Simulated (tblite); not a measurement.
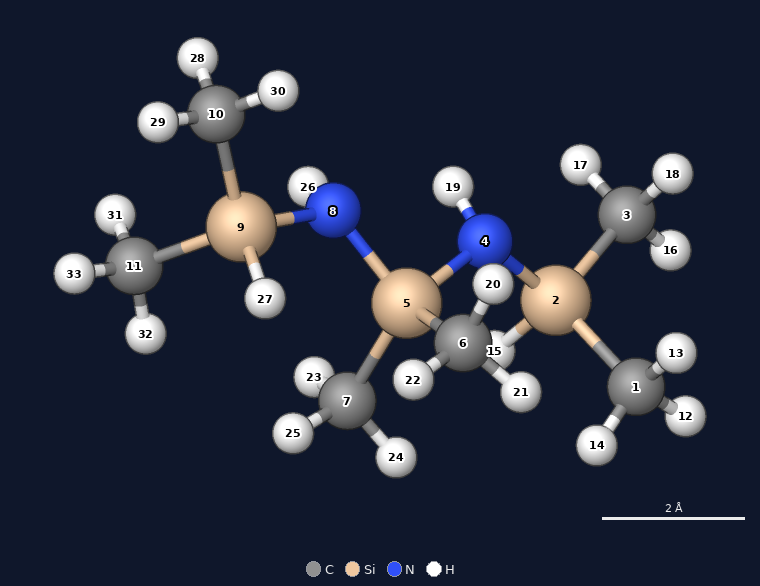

**Figure 1.** The input geometry (ball-and-stick view, seen at a tilt; atoms are numbered from 1 in the order of the input). Bond lengths as drawn: C–H 1.08 to 1.10 Å, C–Si 1.85 to 1.87 Å, H–N 1.00 to 1.01 Å, H–Si 1.47 to 1.48 Å and N–Si 1.68 to 1.70 Å.

**Geometry relaxation, with input and output: C$_{6}$H$_{22}$N$_{2}$Si$_{3}$ (part 1 of 2)**

The run: geometry relaxation of C$_{6}$H$_{22}$N$_{2}$Si$_{3}$. Method and program: GFN2-xTB geometry optimisation, gas phase (tblite 0.8.0).

Output
```
step      E/eV     max force
  0    -955.98244    1.510
  1    -956.14689    0.818
  2    -956.21630    0.455
  3    -956.26654    0.396
  4    -956.32204    0.443
  5    -956.36961    0.452
  6    -956.42297    0.437
  7    -956.47432    0.517
  8    -956.51720    0.393
  9    -956.54752    0.297
 10    -956.57192    0.310
 11    -956.59575    0.291
 12    -956.61526    0.293
 13    -956.62988    0.227
 14    -956.64244    0.251
 15    -956.65495    0.205
 16    -956.66674    0.189
 17    -956.67613    0.167
 18    -956.68308    0.156
 19    -956.68865    0.292
 20    -956.69385    0.198
 21    -956.69862    0.120
 22    -956.70295    0.081
 23    -956.70501    0.083
 24    -956.70898    0.112
 25    -956.71178    0.120
 26    -956.71444    0.097
 27    -956.71634    0.082
 28    -956.71782    0.067
 29    -956.71888    0.061
 30    -956.71987    0.067
 31    -956.72109    0.096
 32    -956.72267    0.111
 33    -956.72444    0.092
 34    -956.72608    0.077
 35    -956.72754    0.096
 36    -956.72888    0.084
 37    -956.72990    0.107
 38    -956.73072    0.072
 39    -956.73119    0.067
 40    -956.73152    0.038
 41    -956.73152    0.038
 42    -956.73166    0.031
 43    -956.73194    0.039
 44    -956.73216    0.034
 45    -956.73242    0.038
 46    -956.73267    0.032
 47    -956.73289    0.030
 48    -956.73307    0.029
 49    -956.73326    0.031
 50    -956.73348    0.033
 51    -956.73370    0.034
 52    -956.73393    0.034
 53    -956.73415    0.038
 54    -956.73440    0.030
 55    -956.73466    0.036
 56    -956.73492    0.039
 57    -956.73517    0.044
 58    -956.73542    0.040
 59    -956.73566    0.026
 60    -956.73592    0.028
 61    -956.73618    0.037
 62    -956.73644    0.041
 63    -956.73666    0.029
 64    -956.73685    0.025
 65    -956.73702    0.026
 66    -956.73719    0.030
 67    -956.73733    0.027
 68    -956.73745    0.023
 69    -956.73756    0.023
 70    -956.73770    0.030
 71    -956.73786    0.031
 72    -956.73801    0.025
 73    -956.73814    0.024
 74    -956.73827    0.021
 75    -956.73840    0.023
 76    -956.73853    0.020
 77    -956.73864    0.018
 78    -956.73875    0.023
 79    -956.73886    0.024
 80    -956.73898    0.023
 81    -956.73909    0.021
 82    -956.73918    0.021
 83    -956.73928    0.025
 84    -956.73937    0.022
 85    -956.73946    0.018
 86    -956.73954    0.020
 87    -956.73965    0.029
 88    -956.73980    0.040
 89    -956.73998    0.038
 90    -956.74011    0.020
 91    -956.74018    0.020
 92    -956.74025    0.019
 93    -956.74035    0.035
 94    -956.74053    0.047
 95    -956.74077    0.043
 96    -956.74099    0.028
 97    -956.74118    0.027
 98    -956.74136    0.032
 99    -956.74157    0.040
100    -956.74176    0.028
101    -956.74188    0.021
102    -956.74197    0.024
103    -956.74208    0.029
104    -956.74222    0.034
105    -956.74236    0.024
106    -956.74248    0.024
107    -956.74259    0.023
108    -956.74271    0.024
109    -956.74283    0.021
110    -956.74291    0.017
111    -956.74299    0.019
112    -956.74307    0.023
113    -956.74320    0.026
114    -956.74335    0.025
115    -956.74349    0.019
116    -956.74362    0.018
117    -956.74371    0.018
118    -956.74380    0.017
119    -956.74388    0.018
120    -956.74396    0.016
121    -956.74404    0.021
122    -956.74413    0.018
123    -956.74421    0.017
124    -956.74428    0.016
125    -956.74434    0.016
126    -956.74439    0.018
127    -956.74443    0.011
128    -956.74447    0.014
129    -956.74451    0.014
130    -956.74458    0.019
131    -956.74470    0.027
132    -956.74486    0.026
133    -956.74502    0.024
134    -956.74513    0.017
135    -956.74522    0.017
136    -956.74530    0.018
137    -956.74539    0.016
138    -956.74548    0.018
139    -956.74557    0.019
140    -956.74566    0.020
141    -956.74577    0.022
142    -956.74589    0.019
143    -956.74600    0.019
144    -956.74611    0.021
145    -956.74625    0.022
146    -956.74641    0.026
147    -956.74657    0.023
148    -956.74675    0.031
149    -956.74697    0.038
150    -956.74722    0.040
151    -956.74746    0.034
152    -956.74764    0.034
153    -956.74780    0.029
154    -956.74803    0.031
155    -956.74829    0.046
156    -956.74864    0.053
157    -956.74901    0.043
158    -956.74937    0.038
159    -956.74963    0.037
160    -956.74979    0.023
161    -956.74991    0.020
162    -956.75003    0.023
163    -956.75013    0.032
164    -956.75025    0.031
165    -956.75034    0.023
166    -956.75046    0.017
167    -956.75050    0.018
168    -956.75059    0.016
169    -956.75065    0.018
170    -956.75072    0.017
171    -956.75079    0.019
172    -956.75089    0.017
173    -956.75098    0.023
174    -956.75106    0.021
175    -956.75113    0.018
176    -956.75120    0.015
177    -956.75126    0.014
178    -956.75134    0.019
179    -956.75140    0.021
180    -956.75146    0.018
181    -956.75151    0.012
182    -956.75156    0.013
183    -956.75161    0.017
184    -956.75165    0.016
185    -956.75169    0.012
186    -956.75173    0.011
187    -956.75176    0.012
188    -956.75179    0.013
189    -956.75181    0.009
190    -956.75183    0.007
191    -956.75184    0.009
192    -956.75186    0.013
193    -956.75188    0.013
194    -956.75189    0.011
195    -956.75191    0.008
196    -956.75193    0.009
197    -956.75195    0.011
198    -956.75196    0.009
199    -956.75198    0.007
200    -956.75200    0.009
201    -956.75202    0.010
202    -956.75205    0.011
203    -956.75208    0.009
204    -956.75210    0.009
205    -956.75212    0.009
206    -956.75214    0.011
207    -956.75218    0.013
208    -956.75222    0.013
209    -956.75226    0.011
210    -956.75228    0.012
211    -956.75231    0.013
212    -956.75235    0.016
213    -956.75240    0.017
214    -956.75244    0.014
215    -956.75250    0.016
216    -956.75256    0.016
217    -956.75265    0.017
218    -956.75272    0.013
219    -956.75276    0.010
220    -956.75279    0.010
221    -956.75283    0.015
222    -956.75288    0.018
223    -956.75296    0.016
224    -956.75305    0.016
225    -956.75314    0.016
226    -956.75324    0.021
227    -956.75337    0.026
228    -956.75348    0.030
229    -956.75351    0.028
230    -956.75361    0.014
231    -956.75367    0.013
232    -956.75379    0.020
233    -956.75388    0.017
234    -956.75400    0.018
235    -956.75409    0.021
236    -956.75418    0.024
237    -956.75426    0.019
238    -956.75435    0.018
239    -956.75445    0.024
240    -956.75457    0.020
241    -956.75469    0.021
242    -956.75482    0.019
243    -956.75494    0.023
244    -956.75505    0.023
245    -956.75514    0.019
246    -956.75525    0.019
247    -956.75534    0.019
248    -956.75545    0.025
249    -956.75554    0.024
250    -956.75567    0.019
251    -956.75579    0.026
252    -956.75592    0.024
253    -956.75601    0.023
254    -956.75609    0.016
255    -956.75617    0.016
256    -956.75628    0.025
257    -956.75638    0.028
258    -956.75649    0.027
259    -956.75660    0.022
260    -956.75671    0.028
261    -956.75683    0.030
262    -956.75701    0.039
263    -956.75721    0.046
264    -956.75741    0.034
265    -956.75763    0.034
266    -956.75787    0.035
267    -956.75824    0.047
268    -956.75869    0.061
269    -956.75922    0.051
270    -956.75970    0.047
271    -956.76019    0.055
272    -956.76063    0.050
273    -956.76116    0.037
274    -956.76159    0.044
275    -956.76217    0.058
276    -956.76281    0.069
277    -956.76351    0.054
278    -956.76405    0.061
279    -956.76472    0.061
280    -956.76542    0.057
281    -956.76628    0.059
282    -956.76675    0.044
283    -956.76709    0.042
284    -956.76737    0.035
285    -956.76768    0.036
286    -956.76801    0.044
287    -956.76832    0.060
288    -956.76867    0.049
289    -956.76902    0.040
290    -956.76941    0.042
291    -956.76980    0.059
292    -956.77031    0.070
293    -956.77078    0.054
294    -956.77127    0.040
295    -956.77174    0.046
296    -956.77220    0.061
297    -956.77263    0.066
298    -956.77308    0.043
299    -956.77360    0.054
300    -956.77398    0.062
301    -956.77445    0.052
302    -956.77478    0.046
303    -956.77505    0.033
304    -956.77529    0.032
305    -956.77553    0.034
306    -956.77579    0.035
307    -956.77611    0.039
308    -956.77647    0.053
309    -956.77678    0.050
310    -956.77712    0.033
311    -956.77747    0.032
312    -956.77772    0.034
313    -956.77800    0.036
314    -956.77828    0.031
315    -956.77855    0.032
316    -956.77882    0.029
317    -956.77910    0.034
318    -956.77936    0.028
319    -956.77960    0.027
320    -956.77984    0.038
321    -956.78007    0.041
322    -956.78031    0.038
323    -956.78052    0.029
324    -956.78077    0.031
325    -956.78104    0.034
326    -956.78141    0.062
327    -956.78185    0.077
328    -956.78231    0.067
329    -956.78274    0.050
330    -956.78314    0.038
331    -956.78353    0.044
332    -956.78398    0.050
333    -956.78448    0.054
334    -956.78509    0.044
335    -956.78534    0.031
336    -956.78558    0.038
337    -956.78574    0.029
338    -956.78587    0.022
339    -956.78604    0.018
340    -956.78618    0.026
341    -956.78639    0.040
342    -956.78662    0.041
343    -956.78685    0.027
344    -956.78702    0.017
345    -956.78712    0.019
346    -956.78721    0.020
347    -956.78731    0.023
348    -956.78741    0.022
349    -956.78749    0.017
350    -956.78756    0.017
351    -956.78762    0.021
352    -956.78770    0.023
353    -956.78777    0.021
354    -956.78783    0.015
355    -956.78787    0.016
356    -956.78793    0.023
357    -956.78800    0.023
358    -956.78806    0.015
359    -956.78811    0.013
360    -956.78815    0.016
361    -956.78819    0.017
362    -956.78824    0.015
363    -956.78828    0.015
364    -956.78831    0.013
365    -956.78834    0.014
366    -956.78838    0.014
367    -956.78841    0.016
368    -956.78845    0.016
369    -956.78849    0.013
370    -956.78853    0.016
371    -956.78858    0.015
372    -956.78863    0.014
373    -956.78867    0.014
374    -956.78870    0.016
375    -956.78872    0.013
376    -956.78875    0.012
377    -956.78877    0.011
378    -956.78879    0.013
379    -956.78881    0.014
380    -956.78883    0.010
381    -956.78884    0.008
382    -956.78886    0.009
383    -956.78888    0.012
384    -956.78890    0.013
385    -956.78892    0.010
386    -956.78893    0.009
387    -956.78895    0.009
388    -956.78897    0.009
389    -956.78899    0.009
390    -956.78900    0.007
391    -956.78900    0.005
392    -956.78901    0.005
393    -956.78902    0.005
394    -956.78902    0.006
395    -956.78903    0.005
396    -956.78903    0.007
397    -956.78904    0.007
398    -956.78904    0.007
399    -956.78905    0.006
400    -956.78905    0.005
401    -956.78906    0.004
```

Trajectory as extended XYZ (Å, eV, eV/Å), 12 frames, from step=0 to step=401
```
33
Properties=species:S:1:pos:R:3:forces:R:3 step=0 energy=-955.98244
C     3.6676   -0.0137    0.8108   -0.0860   0.1830   0.9600
Si    2.7294    0.2216   -0.7864    0.9840  -0.8850  -0.3330
C     3.6644    1.3891   -1.8842   -0.0240   0.8110  -0.6930
N     1.1552    0.7838   -0.5829    0.3110   0.6420  -0.1600
Si    0.0514   -0.1627    0.2948    0.4390   0.0760   0.3840
C     0.1743    0.2253    2.0966    0.2580   0.3570   1.3870
C     0.1616   -1.9809   -0.0402    0.1200  -1.3890   0.5800
N    -1.3062    0.5170   -0.4449   -1.1430   0.2580  -0.8840
Si   -2.8201    0.0528    0.1730   -0.8170   0.0030   1.1750
C    -3.9968    1.4971    0.0623   -0.2460   0.8610  -0.0990
C    -3.5100   -1.3948   -0.7724   -0.3860  -0.7490  -0.3810
H     4.7039   -0.2600    0.6184    0.0730   0.0440   0.0180
H     3.6352    0.9017    1.4277    0.0810  -0.4810  -0.2750
H     3.2459   -0.8257    1.4088    0.0930   0.1990  -0.1010
H     2.6424   -1.0701   -1.4850    0.1910  -0.2640  -0.0870
H     4.6642    1.0281   -2.0751    0.0840   0.0270  -0.0890
H     3.1453    1.5107   -2.8452    0.3310  -0.0010   0.2990
H     3.7384    2.3773   -1.4292    0.0640  -0.1090  -0.1330
H     0.7440    1.0847   -1.4417   -0.0430   0.4840  -0.2920
H     0.0303    1.2944    2.2967   -0.0230  -0.3760  -0.1080
H     1.1594   -0.0349    2.5010   -0.2690   0.0660  -0.1570
H    -0.5614   -0.3266    2.6854    0.1190   0.1570  -0.1390
H     0.0845   -2.2015   -1.0919   -0.0170  -0.1080  -0.2540
H     1.1000   -2.4096    0.3218   -0.1360   0.0750  -0.1520
H    -0.6362   -2.5222    0.4826    0.1540   0.0840  -0.2140
H    -1.3017    0.3541   -1.4442    0.0950   0.3290  -0.0060
H    -2.6995   -0.3176    1.5982    0.0160  -0.0030  -0.1220
H    -4.1292    1.8163   -0.9769   -0.0270   0.0130   0.3090
H    -4.9743    1.2369    0.4590    0.0650   0.0740  -0.0390
H    -3.6134    2.3555    0.6328   -0.2350  -0.3160  -0.2830
H    -3.5978   -1.1582   -1.8356   -0.0600  -0.1430   0.1760
H    -2.8674   -2.2709   -0.6754   -0.1600   0.0870  -0.0920
H    -4.5000   -1.6652   -0.3981    0.1960  -0.0030  -0.1960
33
Properties=species:S:1:pos:R:3:forces:R:3 step=36 energy=-956.72888
C     3.7586   -0.0403    0.8058    0.0000   0.0050  -0.0460
Si    2.9445    0.1126   -0.9076    0.0400   0.0100  -0.0220
C     3.7909    1.4513   -1.9635   -0.0190  -0.0210   0.0160
N     1.2718    0.5364   -0.7518    0.0560   0.0270   0.0040
Si    0.0676   -0.2166    0.2533   -0.0070   0.0340  -0.0760
C     0.2070    0.2552    2.0901   -0.0070  -0.0250  -0.0180
C     0.2234   -2.0982    0.0276   -0.0140   0.0480  -0.0040
N    -1.4451    0.4268   -0.3195   -0.0200  -0.0310   0.0160
Si   -3.0407    0.0042    0.2176   -0.0020  -0.0370  -0.0300
C    -4.1513    1.5370    0.0311    0.0170  -0.0210  -0.0080
C    -3.7296   -1.4692   -0.7795    0.0190   0.0330   0.0110
H     4.8165   -0.2725    0.7291   -0.0010   0.0000   0.0090
H     3.6614    0.8801    1.3750    0.0110  -0.0070  -0.0020
H     3.2878   -0.8317    1.3813    0.0180   0.0100  -0.0180
H     3.0456   -1.1816   -1.6077   -0.0130  -0.0050   0.0080
H     4.8182    1.1780   -2.1843   -0.0230   0.0010   0.0420
H     3.2821    1.5764   -2.9144   -0.0120   0.0090   0.0170
H     3.8079    2.4175   -1.4672   -0.0050  -0.0220  -0.0010
H     1.0090    1.4232   -1.1469   -0.0170   0.0050  -0.0030
H     0.0298    1.3149    2.2387    0.0070   0.0160  -0.0040
H     1.1832    0.0199    2.4968    0.0370  -0.0060   0.0110
H    -0.5321   -0.2830    2.6712   -0.0250  -0.0100   0.0560
H     0.1480   -2.3718   -1.0198   -0.0180  -0.0020   0.0070
H     1.1778   -2.4657    0.3892   -0.0150   0.0130   0.0230
H    -0.5643   -2.6139    0.5670    0.0100  -0.0320   0.0020
H    -1.4041    0.8887   -1.2149    0.0020  -0.0280   0.0520
H    -2.9444   -0.3803    1.6332    0.0240   0.0220  -0.0140
H    -4.2501    1.8454   -1.0051   -0.0210  -0.0140  -0.0210
H    -5.1473    1.3399    0.4136   -0.0080   0.0040  -0.0230
H    -3.7482    2.3796    0.5831    0.0080  -0.0020   0.0150
H    -3.8070   -1.2327   -1.8380   -0.0190  -0.0090   0.0250
H    -3.0684   -2.3266   -0.6875   -0.0360   0.0130  -0.0070
H    -4.7152   -1.7710   -0.4355    0.0350   0.0190  -0.0160
33
Properties=species:S:1:pos:R:3:forces:R:3 step=72 energy=-956.73801
C     3.8106   -0.0618    0.7714   -0.0010  -0.0050   0.0050
Si    2.9399    0.1096   -0.9102    0.0100   0.0110  -0.0010
C     3.7749    1.4722   -1.9367    0.0030   0.0030  -0.0130
N     1.2780    0.5560   -0.7173    0.0070   0.0040   0.0030
Si    0.0690   -0.2031    0.2775    0.0000  -0.0200  -0.0070
C     0.2468    0.2508    2.1162   -0.0080   0.0070   0.0150
C     0.2108   -2.0841    0.0571    0.0000  -0.0250  -0.0050
N    -1.4496    0.4165   -0.3021   -0.0060   0.0050   0.0020
Si   -3.0519   -0.0053    0.2097   -0.0070  -0.0170  -0.0040
C    -4.1670    1.5166   -0.0278    0.0030   0.0050   0.0000
C    -3.7690   -1.4651   -0.7835    0.0010  -0.0030   0.0010
H     4.8663   -0.2876    0.6542   -0.0030  -0.0070  -0.0040
H     3.7332    0.8506    1.3562   -0.0040   0.0020  -0.0080
H     3.3670   -0.8615    1.3557    0.0000  -0.0110  -0.0020
H     3.0130   -1.1766   -1.6290    0.0020   0.0100   0.0030
H     4.8115    1.2199   -2.1329    0.0060   0.0100   0.0010
H     3.2851    1.6009   -2.8963   -0.0070   0.0030  -0.0080
H     3.7617    2.4316   -1.4281   -0.0020  -0.0090   0.0050
H     1.0050    1.4249   -1.1445   -0.0060  -0.0010   0.0100
H     0.1034    1.3143    2.2754    0.0030   0.0210  -0.0040
H     1.2271   -0.0111    2.4997    0.0070  -0.0030  -0.0120
H    -0.4912   -0.2691    2.7168   -0.0160  -0.0100   0.0050
H     0.1229   -2.3641   -0.9873   -0.0010   0.0010  -0.0110
H     1.1668   -2.4526    0.4131    0.0000   0.0020   0.0090
H    -0.5715   -2.6001    0.6044    0.0010   0.0000   0.0120
H    -1.4011    0.8943   -1.1876    0.0050   0.0050   0.0090
H    -2.9555   -0.3723    1.6287   -0.0010   0.0140  -0.0020
H    -4.2472    1.8006   -1.0731    0.0000  -0.0020  -0.0070
H    -5.1714    1.3217    0.3340    0.0000  -0.0030  -0.0040
H    -3.7824    2.3730    0.5159    0.0030   0.0100   0.0050
H    -3.8676   -1.2234   -1.8387    0.0060   0.0020   0.0100
H    -3.1302   -2.3399   -0.7090   -0.0010   0.0060   0.0010
H    -4.7542   -1.7441   -0.4211    0.0080  -0.0040  -0.0040
33
Properties=species:S:1:pos:R:3:forces:R:3 step=109 energy=-956.74283
C     3.8398   -0.1468    0.7034    0.0030  -0.0040   0.0060
Si    2.9293    0.1099   -0.9452   -0.0060   0.0010   0.0040
C     3.7176    1.5386   -1.9195   -0.0010   0.0030  -0.0020
N     1.2725    0.5433   -0.6848   -0.0040   0.0090   0.0050
Si    0.0696   -0.2163    0.3187   -0.0010  -0.0080  -0.0070
C     0.2581    0.2503    2.1545    0.0010   0.0020   0.0010
C     0.1996   -2.1003    0.1126   -0.0020   0.0000  -0.0020
N    -1.4432    0.4243   -0.2559   -0.0040  -0.0040  -0.0020
Si   -3.0608    0.0108    0.2106   -0.0010  -0.0210  -0.0020
C    -4.1572    1.5266   -0.1306    0.0010  -0.0060   0.0030
C    -3.7358   -1.4837   -0.7604    0.0020   0.0040   0.0050
H     4.8871   -0.3871    0.5481    0.0070   0.0000   0.0030
H     3.7939    0.7427    1.3253    0.0050   0.0010   0.0020
H     3.3972   -0.9616    1.2672   -0.0090  -0.0060  -0.0050
H     2.9899   -1.1365   -1.7306   -0.0070   0.0040  -0.0050
H     4.7681    1.3486   -2.1113    0.0030  -0.0110   0.0040
H     3.2319    1.6767   -2.8801   -0.0060  -0.0030  -0.0030
H     3.6489    2.4777   -1.3784    0.0060   0.0060   0.0050
H     1.0049    1.4407   -1.0533   -0.0140  -0.0040  -0.0040
H     0.1802    1.3235    2.2954    0.0030   0.0090   0.0040
H     1.2187   -0.0654    2.5479    0.0030  -0.0030   0.0030
H    -0.5157   -0.2136    2.7566   -0.0020  -0.0050  -0.0020
H     0.0854   -2.3926   -0.9260    0.0020   0.0040   0.0030
H     1.1627   -2.4668    0.4522   -0.0050   0.0090  -0.0080
H    -0.5696   -2.6069    0.6872    0.0000   0.0080  -0.0040
H    -1.3776    0.9637   -1.1038    0.0150  -0.0050   0.0000
H    -3.0275   -0.3056    1.6452    0.0080   0.0110  -0.0010
H    -4.1847    1.7737   -1.1881    0.0000   0.0040   0.0000
H    -5.1786    1.3455    0.1873   -0.0060   0.0010  -0.0010
H    -3.7967    2.4001    0.4027   -0.0010   0.0030  -0.0040
H    -3.8262   -1.2621   -1.8210    0.0050  -0.0120   0.0140
H    -3.0796   -2.3432   -0.6615   -0.0060   0.0140  -0.0010
H    -4.7193   -1.7765   -0.4040    0.0110  -0.0020  -0.0100
```

Cost: the GFN2-xTB geometry optimisation behind this (33 atoms in its input) needed 6.9 s of wall time on one thread of Arm Neoverse V1. The host was shared with other jobs.
